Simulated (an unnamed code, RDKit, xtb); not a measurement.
**C5H7FOS: which of the isomers drawn lies lowest?**

Which of a sample of isomers of C5H7FOS is the most stable in the gas at 298.15 K, and what are its properties? The sample is small against all isomers, and the most stable one of this formula need not be in it.

Plan: many cheap relaxations first (GFN2-xTB), then density-functional screening, relaxation at PBE-D3(BJ)/def2-SVP, vibrations (at GFN2-xTB) and a final energy. The numbers are computed, not measured.

## (1) Candidates

Isomers were taken from a list of plausible structures; this is a sample, not all of them. That gives 14 candidates.

| label | SMILES | spin |
| --- | --- | --- |
| c006 | C[C@@]1(S)C(=O)C[C@@H]1F | singlet |
| c053 | CSC1=CO[C@H](F)C1 | singlet |
| c075 | C[C@@H]1C(F)=C1[S@](C)=O | singlet |
| c114 | C#C[C@@H](F)C[S@](C)=O | singlet |
| c234 | CC(=O)[C@@]1(S)C[C@H]1F | singlet |
| c346 | CC1=C(F)[S@](=O)CC1 | singlet |
| c365 | C[C@@H]1C[S@](=O)C=C1F | singlet |
| c379 | CS/C=C(/F)CC=O | singlet |
| c397 | C=COCC(=S)CF | singlet |
| c535 | C[S@](=O)C1=C(CF)C1 | singlet |
| c718 | COCSC1=C(F)C1 | singlet |
| c738 | C#C[C@@H](F)C[S@@](C)=O | singlet |
| c841 | CSC1=CC[C@H](F)O1 | singlet |
| c973 | CC(=O)[C@@]1(S)C[C@@H]1F | singlet |

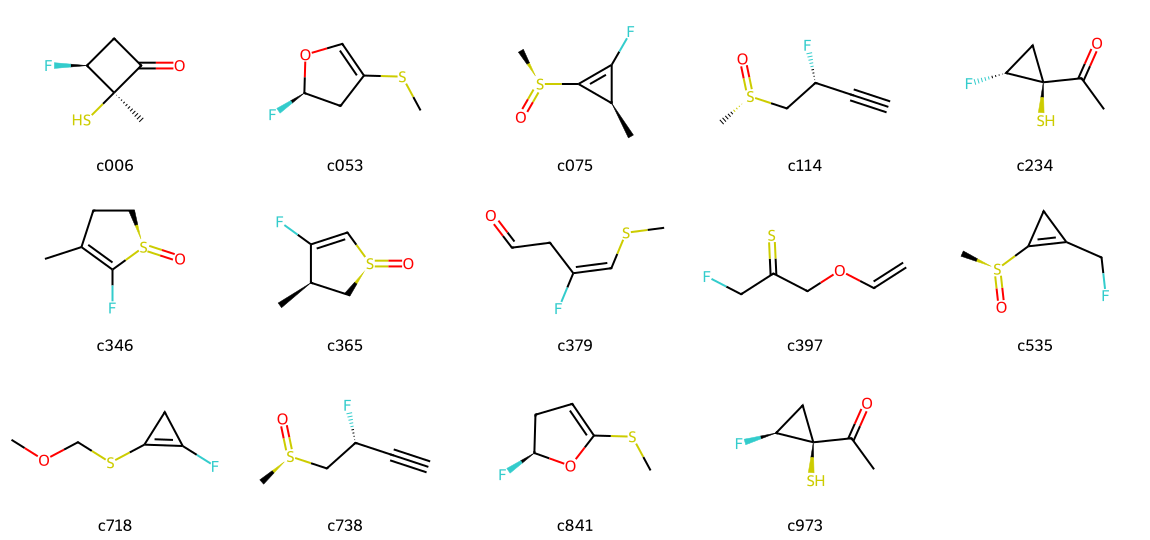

Structural formulas of the candidates.

Candidates are built by distance geometry, with a force field where one applies, in up to four conformers (letters a to d).

## (2) Search with GFN2-xTB

All 36 starts are relaxed the same way. One of them, c738a (taken from a list of plausible isomers, embedded by distance geometry and MMFF94), in full:

start.xyz

```xyz
15
c738a
C     -1.433793    -1.325853     3.023252
C     -0.973341    -0.936646     1.940429
C     -0.431221    -0.500688     0.753356
C     -1.351931    -0.705504    -0.459822
C      0.418612    -1.126756    -2.456471
F      0.771381    -1.193233     0.467923
O     -1.888140     0.129144    -2.922057
S     -0.769466     0.148627    -1.910401
H     -1.803268    -1.692620     3.938224
H     -0.102720     0.568573     0.822866
H     -2.326875    -0.264264    -0.245107
H     -1.475100    -1.777170    -0.645458
H     -0.121589    -2.118087    -2.544583
H      0.760405    -0.856109    -3.482606
H      1.225602    -1.206727    -1.821802
```

Launch:

```sh
$ xtb start.xyz --gfn 2 --opt
```

The log of the run (excerpt; [...] marks lines left out):

```text
* xtb version 6.7.1
[...]
          :  # basis functions                  45          :
[...]
          :  # electrons                        46          :
[...]
          :  Hamiltonian                  GFN2-xTB          :
[...]
          :  net charge                          0          :
          :  unpaired electrons                  0          :
[...]
   *** convergence criteria satisfied after 12 iterations ***
[...]
   *** GEOMETRY OPTIMIZATION CONVERGED AFTER 17 ITERATIONS ***
[...]
   *** convergence criteria satisfied after 3 iterations ***
[...]
         ::                     SUMMARY                     ::
         :::::::::::::::::::::::::::::::::::::::::::::::::::::
         :: total energy             -26.216115963732 Eh    ::
         :: gradient norm              0.000388047260 Eh/a0 ::
         :: HOMO-LUMO gap              4.887570802029 eV    ::
         ::.................................................::
         :: SCC energy               -26.527984005533 Eh    ::
         :: -> isotropic ES            0.054240532963 Eh    ::
         :: -> anisotropic ES          0.000351496350 Eh    ::
         :: -> anisotropic XC          0.009437435098 Eh    ::
         :: -> dispersion             -0.010550950834 Eh    ::
         :: repulsion energy           0.311868041800 Eh    ::
         :: add. restraining           0.000000000000 Eh    ::
         :: total charge               0.000000000000 e     ::
         :::::::::::::::::::::::::::::::::::::::::::::::::::::
[...]
        23        2.0000           -0.3899786             -10.6119 (HOMO)
        24                         -0.2103637              -5.7243 (LUMO)
[...]
     #   Z          covCN         q      C6AA      α(0)
     1   6          1.909    -0.082    33.349     9.326
     2   6          1.971    -0.025    31.721     9.095
     3   6          3.681     0.160    18.205     6.110
     4   6          3.796    -0.095    22.317     6.727
     5   6          3.742    -0.136    23.193     6.871
     6   9          0.786    -0.257    11.841     4.065
     7   8          0.860    -0.488    23.518     6.502
     8  16          2.809     0.410   125.470    18.853
     9   1          0.928     0.099     1.793     2.094
    10   1          0.923     0.065     2.141     2.288
    11   1          0.925     0.071     2.075     2.253
    12   1          0.925     0.072     2.059     2.244
    13   1          0.925     0.068     2.103     2.268
    14   1          0.925     0.063     2.160     2.298
[...]
     #   Z sym  total        # sym  WBO       # sym  WBO       # sym  WBO
 ---------------------------------------------------------------------------
     1   6      3.967 --     2      2.906     9      0.967
     2   6      3.978 --     1      2.906     3      1.024
     3   6      3.909 --     2      1.024     4      0.989    10      0.944
                             6      0.912
     4   6      3.985 --     3      0.989    12      0.969    11      0.968
                             8      0.915
     5   6      3.985 --    15      0.980    13      0.979    14      0.979
                             8      0.956
     6   9      0.999 --     3      0.912
     7   8      2.003 --     8      1.828
     8  16      3.760 --     7      1.828     5      0.956     4      0.915
     9   1      0.990 --     1      0.967
    10   1      0.996 --     3      0.944
[...]
molecular dipole:
                 x           y           z       tot (Debye)
 q only:        0.414      -0.057       0.942
   full:        0.286      -0.368       0.975       2.747
molecular quadrupole (traceless):
[...]
          | TOTAL ENERGY              -26.216115963732 Eh   |
          | GRADIENT NORM               0.000388047260 Eh/α |
          | HOMO-LUMO GAP               4.887570802029 eV   |
           -------------------------------------------------
[...]
```

## (3) The minima found

36 of the 36 relaxations converged; 3 ended on a minimum already found. 33 distinct structures remain, the lowest 22 here:

| label | start | SMILES after | spin | energy (kcal/mol) |
| --- | --- | --- | --- | --- |
| c841a | drawn | CSC1=CC[C@H](F)O1 | singlet | 0.0 |
| c053b | drawn | CSC1=CO[C@H](F)C1 | singlet | 0.8 |
| c053a | drawn | CSC1=CO[C@H](F)C1 | singlet | 2.1 |
| c006a | drawn | C[C@@]1(S)C(=O)C[C@@H]1F | singlet | 8.5 |
| c006b | drawn | C[C@@]1(S)C(=O)C[C@@H]1F | singlet | 8.6 |
| c006c | drawn | C[C@@]1(S)C(=O)C[C@@H]1F | singlet | 9.1 |
| c365a | drawn | C[C@@H]1C[S@](=O)C=C1F | singlet | 13.9 |
| c346a | drawn | CC1=C(F)[S@](=O)CC1 | singlet | 14.3 |
| c234b | drawn | CC(=O)[C@@]1(S)C[C@H]1F | singlet | 14.5 |
| c365b | drawn | C[C@@H]1C[S@](=O)C=C1F | singlet | 15.1 |
| c973b | drawn | CC(=O)[C@@]1(S)C[C@@H]1F | singlet | 15.1 |
| c346b | drawn | CC1=C(F)[S@](=O)CC1 | singlet | 15.2 |
| c234a | drawn | CC(=O)[C@@]1(S)C[C@H]1F | singlet | 16.0 |
| c379a | drawn | CS/C=C(/F)CC=O | singlet | 25.9 |
| c379c | drawn | CS/C=C(/F)CC=O | singlet | 26.0 |
| c379b | drawn | CS/C=C(/F)CC=O | singlet | 26.4 |
| c397a | drawn | C=COCC(=S)CF | singlet | 32.5 |
| c397b | drawn | C=COCC(=S)CF | singlet | 33.8 |
| c114b | drawn | C#C[C@@H](F)C[S@](C)=O | singlet | 53.9 |
| c114a | drawn | C#C[C@@H](F)C[S@](C)=O | singlet | 55.0 |
| c738a | drawn | C#C[C@@H](F)C[S@@](C)=O | singlet | 55.2 |
| c114c | drawn | C#C[C@@H](F)C[S@](C)=O | singlet | 55.3 |

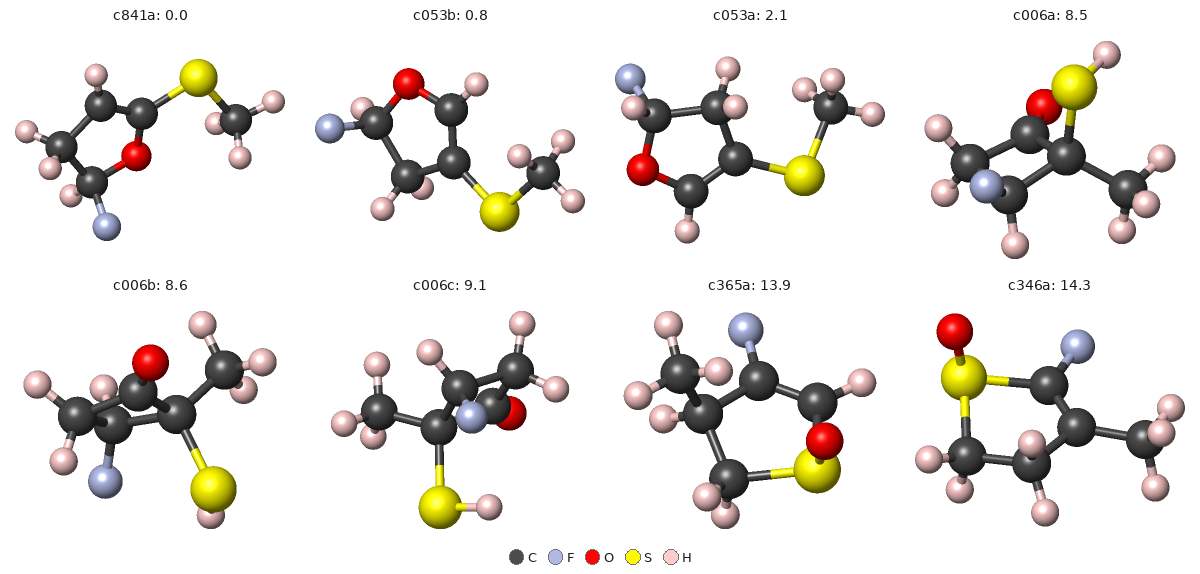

The 8 lowest minima that did not fall apart, with their GFN2-xTB energies in kcal/mol.

## (4) Second filter: single points

A choice of the minima (the low ones first, few conformers of a pattern, up to a cap) and the lowest that fell apart get a single point at r2SCAN-D4/def2-SVP on the tight-binding geometry, and one at HF/STO-3G for comparison. The lowest singlets are also tried as triplets at the same geometry (label ending in t). Within 30 kcal/mol but not screened, among others: c006c, c379b. The first, c841a:

input.yaml

```yaml
crystal:
  periodic: [false, false, false]
  atoms:
    - {symbol: C, position_ang: [-2.967378, 1.359262, 1.593566]}
    - {symbol: C, position_ang: [-0.533826, 0.125326, 1.421717]}
    - {symbol: C, position_ang: [0.669476, -0.420687, 1.587514]}
    - {symbol: C, position_ang: [1.382220, -0.415763, 0.265181]}
    - {symbol: C, position_ang: [0.398349, 0.394294, -0.590989]}
    - {symbol: F, position_ang: [0.903170, 1.663060, -0.805645]}
    - {symbol: O, position_ang: [-0.788102, 0.516675, 0.119413]}
    - {symbol: S, position_ang: [-1.812690, 0.363381, 2.581054]}
    - {symbol: H, position_ang: [-2.468232, 2.263532, 1.261212]}
    - {symbol: H, position_ang: [-3.310517, 0.777305, 0.744811]}
    - {symbol: H, position_ang: [-3.795646, 1.601296, 2.250977]}
    - {symbol: H, position_ang: [1.077836, -0.802094, 2.498579]}
    - {symbol: H, position_ang: [1.528620, -1.422937, -0.130240]}
    - {symbol: H, position_ang: [2.347939, 0.089647, 0.303834]}
    - {symbol: H, position_ang: [0.188824, -0.007909, -1.588640]}
basis:
  gaussian:
    orbitals: def2-SVP
magnetization:
  spin_polarized: false
  initial_magnetization: 0
hamiltonian:
  xc: {name: r2SCAN}
  dispersion: d4
scf:
  lower_state_search: off
```

Launch:

```sh
$ dft run input.yaml --threads 4 --pin off --max-ram 7830MiB --events-out events.jsonl --progress --plain --runs-dir runs
```

The log of the run (excerpt; [...] marks lines left out):

```text
Warning: RAYON_NUM_THREADS=4 ignored (pool sized by the plan → 4); use --threads N
Functional definition: r2SCAN
  name "r2SCAN"
[...]
1692 factors; their error is unknown
[...]
mean field -20880.65031439 eV, -767.3497456406 hartree, gradient 7.4e-6 eV, S^2 0.000000; 0 other end points of the search recorded, 0 dependent functions left out
reference -20880.65032479 eV, -767.3497460230 hartree; 35, 35 occupied and 116, 116 virtual orbitals, 1692 factors
Total energy: -20880.75202039 eV, -767.3534832673 hartree
Checks for a lower state left out: stability, starts, cluster_reference, orbital_swaps, neighbouring_geometries, increment
```

Run time: 2.1 s. Hardware: 4 threads of Arm Neoverse V1, shared host; peak memory 0.21 GiB.

Relative energies in kcal/mol, each column from its lowest structure that stays in one piece:

| label | SMILES | spin | GFN2-xTB | HF/STO-3G | r2SCAN-D4/def2-SVP |
| --- | --- | --- | --- | --- | --- |
| c841a | CSC1=CC[C@H](F)O1 | singlet | 0.0 | 0.0 | 0.0 |
| c053b | CSC1=CO[C@H](F)C1 | singlet | 0.8 | 2.6 | 0.7 |
| c053a | CSC1=CO[C@H](F)C1 | singlet | 2.1 | 3.6 | 1.4 |
| c006a | C[C@@]1(S)C(=O)C[C@@H]1F | singlet | 8.5 | 20.3 | 1.6 |
| c006b | C[C@@]1(S)C(=O)C[C@@H]1F | singlet | 8.6 | 20.2 | 2.2 |
| c973b | CC(=O)[C@@]1(S)C[C@@H]1F | singlet | 15.1 | 40.1 | 5.9 |
| c234a | CC(=O)[C@@]1(S)C[C@H]1F | singlet | 16.0 | 39.8 | 7.5 |
| c234b | CC(=O)[C@@]1(S)C[C@H]1F | singlet | 14.5 | 41.4 | 8.0 |
| c379a | CS/C=C(/F)CC=O | singlet | 25.9 | 38.4 | 11.6 |
| c379c | CS/C=C(/F)CC=O | singlet | 26.0 | 38.4 | 12.1 |
| c365a | C[C@@H]1C[S@](=O)C=C1F | singlet | 13.9 | 117.9 | 29.8 |
| c365b | C[C@@H]1C[S@](=O)C=C1F | singlet | 15.1 | 117.3 | 31.4 |
| c346a | CC1=C(F)[S@](=O)CC1 | singlet | 14.3 | 116.3 | 32.2 |
| c346b | CC1=C(F)[S@](=O)CC1 | singlet | 15.2 | 115.5 | 33.0 |
| c053bt | CSC1=CO[C@H](F)C1 | triplet | – | – | 84.5 |
| c841at | CSC1=CC[C@H](F)O1 | triplet | – | – | 86.5 |

Measured from c841a, GFN2-xTB misplaces c346a by 18 kcal/mol against r2SCAN-D4/def2-SVP, so minima dropped on its energies alone could hide the lowest isomer.

## (5) Relaxing the best candidates

6 candidates are relaxed at PBE-D3(BJ)/def2-SVP (chosen among the lowest in one piece, one conformer a pattern). The first, c841a:

Changes to input.yaml since step 4:

```diff
@@ -21,9 +21,8 @@
     orbitals: def2-SVP
-magnetization:
-  spin_polarized: false
-  initial_magnetization: 0
 hamiltonian:
-  xc: {name: r2SCAN}
-  dispersion: d4
+  xc: {name: PBE}
+  dispersion: d3bj
+relax:
+  f_tol: 0.006
 scf:
-  lower_state_search: off
+  lower_state_search: "off"
```

Launch:

```sh
$ dft run input.yaml --threads 4 --pin off --max-ram 7830MiB --events-out events.jsonl --progress --plain --runs-dir runs
```

The log of the run (excerpt; [...] marks lines left out):

```text
Warning: RAYON_NUM_THREADS=4 ignored (pool sized by the plan → 4); use --threads N
[...]
Functional definition: PBE
  name "PBE"
[...]
1692 factors; their error is unknown
[...]
mean field -20870.46363098 eV, -766.9753919301 hartree, gradient 6.7e-6 eV, S^2 0.000000; 0 other end points of the search recorded, 0 dependent functions left out
[...]
reference -20870.46366742 eV, -766.9753932691 hartree; 35, 35 occupied and 116, 116 virtual orbitals, 1692 factors
relax step   1: F+E_penalty+E_count = -20870.84367433 eV  Δ(F+E_penalty+E_count) = +0.000e0 eV  max|allowed force component| = 8.857e-1 eV/Å  Δτ_max = 0.0000 Å  (21 SCF iters, accepted)
[...]
relax step   4: F+E_penalty+E_count = -20870.96343145 eV  Δ(F+E_penalty+E_count) = -6.933e-3 eV  max|allowed force component| = 1.331e-1 eV/Å  Δτ_max = 0.0684 Å  (21 SCF iters, accepted)
[...]
Atom 6 at    -0.866622     0.174897    -0.042751 Å, force     0.000040     0.002166     0.003319 eV/Å
Atom 7 at    -2.013266     0.016892     2.374472 Å, force     0.001275    -0.000790     0.000435 eV/Å
Atom 8 at    -2.376420     2.396613     1.896822 Å, force    -0.000762     0.000422    -0.000265 eV/Å
Atom 9 at    -3.062646     1.324775     0.603650 Å, force    -0.000285     0.000692     0.000254 eV/Å
Atom 10 at    -3.898514     1.467585     2.201155 Å, force     0.001318    -0.001217     0.000086 eV/Å
Atom 11 at     1.087347    -0.462475     2.593280 Å, force     0.000672     0.000136    -0.000252 eV/Å
Atom 12 at     1.652187    -1.421764    -0.012162 Å, force     0.000484    -0.000197    -0.000133 eV/Å
Atom 13 at     2.356638     0.204180     0.260041 Å, force     0.000106     0.000595     0.000317 eV/Å
Atom 14 at     0.304416    -0.225419    -1.675866 Å, force    -0.000134    -0.000540    -0.000215 eV/Å
Dipole moment:     0.072825    -0.080648    -0.040229 e Å
Checks for a lower state left out: stability, starts, cluster_reference, orbital_swaps, neighbouring_geometries, increment
```

Run time: 21 s. Hardware: 4 threads of Arm Neoverse V1, shared host; peak memory 0.21 GiB.

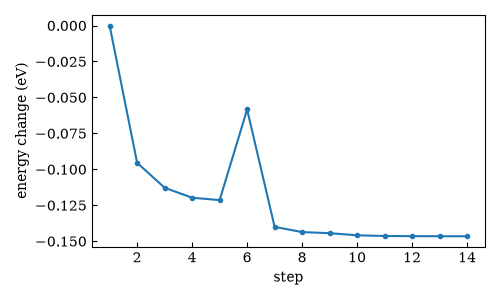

Energy along the run, all evaluated steps.

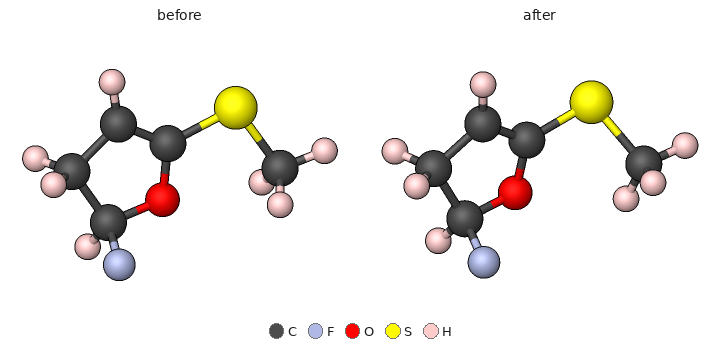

Before and after, at one scale.

After the run. Bond lengths: C2–C3 1.353 Å, C3–C4 1.507 Å, C4–C5 1.538 Å, C5–F6 1.384 Å, C2–O7 1.391 Å, C5–O7 1.417 Å, C1–S8 1.828 Å, C2–S8 1.749 Å, C1–H9 1.107 Å, C1–H10 1.105 Å, C1–H11 1.106 Å, C3–H12 1.095 Å, C4–H13 1.113 Å, C4–H14 1.109 Å, C5–H15 1.109 Å. Some angles: C2–C3–C4 107.5°, C3–C2–O7 113.4°, C3–C2–S8 129.6°, O7–C2–S8 116.7°, C3–C4–C5 101.5°, C4–C5–F6 110.4°, C4–C5–O7 106.4°, F6–C5–O7 108.6°, C2–O7–C5 106.9°, C1–S8–C2 100.4°.

## (6) The relaxed candidates

| label | spin | r2SCAN-D4/def2-SVP (kcal/mol) | PBE-D3(BJ)/def2-SVP, relaxed (kcal/mol) | time |
| --- | --- | --- | --- | --- |
| c841a | singlet | 0.0 | 0.0 | 21 s |
| c006a | singlet | 1.6 | 1.1 | 14 s |
| c053b | singlet | 0.7 | 1.3 | 14 s |
| c973b | singlet | 5.9 | 5.7 | 25 s |
| c234a | singlet | 7.5 | 7.1 | 36 s |
| c379a | singlet | 11.6 | 9.4 | 28 s |

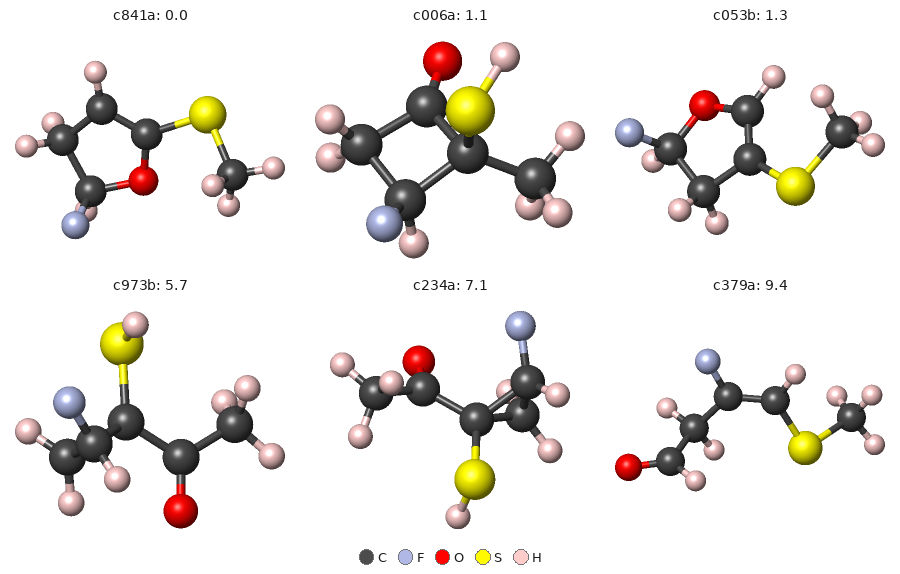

The relaxed structures, with energies at PBE-D3(BJ)/def2-SVP in kcal/mol.

## (7) Harmonic analysis of the finalists

The lowest few in one piece go on as finalists (c379a drops out). In this search the thermal terms come from GFN2-xTB at its own nearest minimum. The first, c841a:

start.xyz

```xyz
15
c841a
C     -2.916693     1.452334     1.691840
C     -0.623178    -0.013910     1.314089
C      0.669765    -0.299459     1.594496
C      1.411924    -0.376190     0.285581
C      0.396335     0.256345    -0.680716
F      0.698769     1.589983    -0.891589
O     -0.866622     0.174897    -0.042751
S     -2.013266     0.016892     2.374472
H     -2.376420     2.396613     1.896822
H     -3.062646     1.324775     0.603650
H     -3.898514     1.467585     2.201155
H      1.087347    -0.462475     2.593280
H      1.652187    -1.421764    -0.012162
H      2.356638     0.204180     0.260041
H      0.304416    -0.225419    -1.675866
```

Launch:

```sh
$ xtb start.xyz --gfn 2 --ohess tight
```

The log of the run (excerpt; [...] marks lines left out):

```text
* xtb version 6.7.1
[...]
          :  # basis functions                  45          :
[...]
          :  # electrons                        46          :
[...]
          :  Hamiltonian                  GFN2-xTB          :
[...]
          :  net charge                          0          :
          :  unpaired electrons                  0          :
[...]
   *** convergence criteria satisfied after 11 iterations ***
[...]
   *** GEOMETRY OPTIMIZATION CONVERGED AFTER 26 ITERATIONS ***
[...]
   *** convergence criteria satisfied after 3 iterations ***
[...]
         ::                     SUMMARY                     ::
         :::::::::::::::::::::::::::::::::::::::::::::::::::::
         :: total energy             -26.304131218755 Eh    ::
         :: gradient norm              0.000148563754 Eh/a0 ::
         :: HOMO-LUMO gap              3.951919784642 eV    ::
         ::.................................................::
         :: SCC energy               -26.548438834435 Eh    ::
         :: -> isotropic ES            0.034135731330 Eh    ::
         :: -> anisotropic ES         -0.000945229976 Eh    ::
         :: -> anisotropic XC          0.002030650664 Eh    ::
         :: -> dispersion             -0.010835853155 Eh    ::
         :: repulsion energy           0.244307615681 Eh    ::
         :: add. restraining           0.000000000000 Eh    ::
         :: total charge               0.000000000000 e     ::
         :::::::::::::::::::::::::::::::::::::::::::::::::::::
[...]
        23        2.0000           -0.3667585              -9.9800 (HOMO)
        24                         -0.2215282              -6.0281 (LUMO)
[...]
molecular dipole:
                 x           y           z       tot (Debye)
 q only:       -0.166      -0.492       0.109
   full:       -0.081      -0.471      -0.354       1.511
molecular quadrupole (traceless):
[...]
          | TOTAL ENERGY              -26.304131218755 Eh   |
          | TOTAL ENTHALPY            -26.184324436291 Eh   |
          | TOTAL FREE ENERGY         -26.227705693419 Eh   |
          | GRADIENT NORM               0.000148698971 Eh/α |
[...]
```

## (8) Zero-point energy and free-energy terms

As xtb prints them, at 298.15 K, with its own treatment of low modes:

| label | SMILES | spin | lowest mode (cm⁻¹) | zero-point (kcal/mol) | G − E (kcal/mol) |
| --- | --- | --- | --- | --- | --- |
| c841a | CSC1=CC[C@H](F)O1 | singlet | 37 | 69.2 | 48.0 |
| c006a | C[C@@]1(S)C(=O)C[C@@H]1F | singlet | 74 | 67.4 | 46.1 |
| c053b | CSC1=CO[C@H](F)C1 | singlet | 47 | 69.4 | 48.3 |
| c973b | CC(=O)[C@@]1(S)C[C@@H]1F | singlet | 47 | 66.9 | 45.2 |
| c234a | CC(=O)[C@@]1(S)C[C@H]1F | singlet | 42 | 66.8 | 45.2 |

(Continued in part 2 of 2.)
